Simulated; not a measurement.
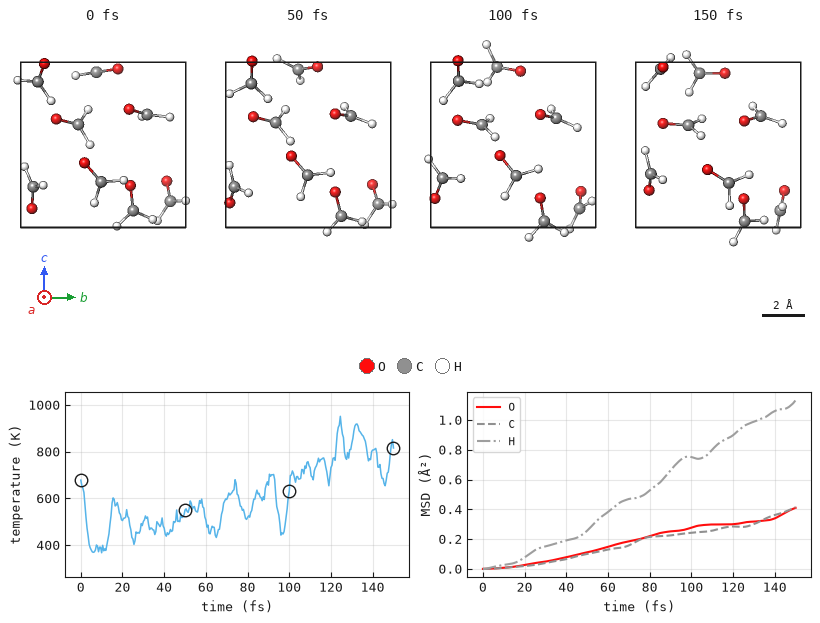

Molecular dynamics of a periodic cell with 8 H2CO at 0.817 g/cm³, 150 fs long. Frames and the history of the run. The picture is a ball-and-stick view of the simulation cell, seen along the a axis. Atoms that leave the cell re-enter on the other side.

Theory: DFT LDA, scalar-relativistic, plane waves, PAW. Set-up: plane-wave cutoff 420 eV; k-point mesh 1 × 1 × 1; Fermi-Dirac smearing 0.02 eV; low-accuracy preset; Langevin thermostat (NVT); set temperature 700 K; time step 0.5 fs; H given the mass 2.014 u; friction 0.02 per fs.

Input file:
```yaml
accuracy: low
crystal:
  lattice:
    - [7.872994, 0.0, 0.0]
    - [0.0, 7.872994, 0.0]
    - [0.0, 0.0, 7.872994]
  atoms:
    - { symbol: O, position: [0.58817599, 0.65259406, 0.71167454] }
    - { symbol: C, position: [0.48509513, 0.76153897, 0.67970971] }
    - { symbol: H, position: [0.34625955, 0.73057897, 0.66830333] }
    - { symbol: H, position: [0.52275586, 0.89912459, 0.66401892] }
    - { symbol: O, position: [0.54464758, 0.21173667, 0.65250948] }
    - { symbol: C, position: [0.47348512, 0.34521933, 0.61922536] }
    - { symbol: H, position: [0.3812793, 0.40442151, 0.71028362] }
    - { symbol: H, position: [0.49445834, 0.4155522, 0.49706455] }
    - { symbol: O, position: [0.5181071, 0.66018602, 0.25008106] }
    - { symbol: C, position: [0.49837351, 0.67714787, 0.09807473] }
    - { symbol: H, position: [0.43848237, 0.79510576, 0.04516013] }
    - { symbol: H, position: [0.54221453, 0.57841548, 0.00421297] }
    - { symbol: O, position: [-0.06991074, 0.88013648, 0.27660575] }
    - { symbol: C, position: [0.02230889, 0.90221937, 0.15551718] }
    - { symbol: H, position: [0.13108683, 0.99469778, 0.15767225] }
    - { symbol: H, position: [0.01016848, 0.82379289, 0.03687126] }
    - { symbol: O, position: [0.20410133, 0.58496801, 0.95588112] }
    - { symbol: C, position: [0.12455627, 0.45485225, 0.93577625] }
    - { symbol: H, position: [-0.01738429, 0.45093027, 0.93859452] }
    - { symbol: H, position: [0.18752488, 0.32902328, 0.91544406] }
    - { symbol: O, position: [0.80596297, 0.38260679, 0.38741719] }
    - { symbol: C, position: [0.7905298, 0.48316837, 0.27183355] }
    - { symbol: H, position: [0.82958422, 0.61964944, 0.28157838] }
    - { symbol: H, position: [0.73785182, 0.44242405, 0.14482685] }
    - { symbol: O, position: [0.54756029, 0.0642098, 0.11078173] }
    - { symbol: C, position: [0.62668664, 0.07207733, 0.24259319] }
    - { symbol: H, position: [0.57398613, 0.01954195, 0.36396242] }
    - { symbol: H, position: [0.75470358, 0.1330255, 0.2513232] }
    - { symbol: O, position: [0.91383879, 0.13966762, 0.98759612] }
    - { symbol: C, position: [0.81352041, 0.10020524, 0.87804199] }
    - { symbol: H, position: [0.79124358, 0.18017444, 0.76233829] }
    - { symbol: H, position: [0.74021431, -0.02151288, 0.88744409] }
basis:
  ecutwfc: 420.0
kpoints:
  mp_grid: { grid: [1, 1, 1] }
hamiltonian:
  xc: lda
scf:
  occupations: { method: fermi_dirac, width: 0.02 }
  lower_state_search: "off"
md:
  timestep: 0.5
  n_steps: 300
  ensemble: nvt_langevin
  temperature: 700.0
  initial_velocities: maxwell_boltzmann
  seed: 661359
  friction: 0.02
  masses: [{ species: H, mass: 2.014 }]
```

Run as
```bash
dft run input.yaml --threads 1 --pin off --max-ram 3072MiB --backend cpu --events-out ev --progress --plain --runs-dir out
```

> What do the frames and curves show?

Root-mean-square distances from the starting positions over the second half, with the common drift of all atoms taken out: H 0.91 Å, O 0.54 Å, C 0.53 Å. The heavy atoms stay within a fraction of a molecule's size of their starting places, while the hydrogen atoms travel further, as molecules turn; so short a run doesn't tell a liquid from a solid. The mean temperature in the second half is 708 K (standard deviation 115 K). The potential energy in the second half lies on average 65.3 meV per atom above the first frame.

Limits of the set-up: the program's low-accuracy preset was used; masses were changed (H 2.014 u), which shifts the vibrations; the periodic images lie only 7.9 Å apart, so the values are limited by the cell's size.

The run took 8.1 min on 1 thread of Arm Neoverse V2, with other jobs on the host, peak memory 0.42 GiB.
